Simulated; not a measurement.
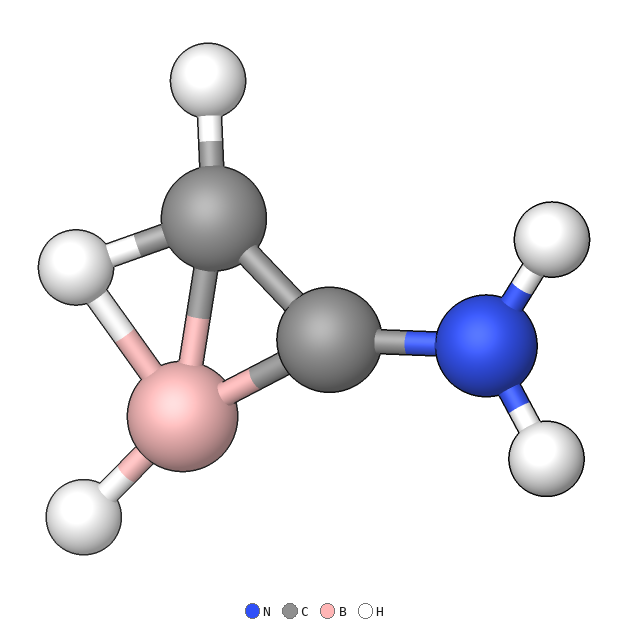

The species has charge +1 and is a spin singlet. The geometry was computed by an optimisation with PBE0-D4/def2-TZVP. No frequency run is at hand to confirm it as a minimum. Method: RKS r2SCAN-D4/def2-TZVPP.

What does the calculation give?

The species is C2H5BN(+).
- dispersion correction: −2.6 kJ/mol

Time and hardware: the r2SCAN-D4/def2-TZVPP run behind this (9 atoms in its input) needed 3.5 s (wall time) on 2 threads of Arm Neoverse V2. The host was shared, and the program was a development build.
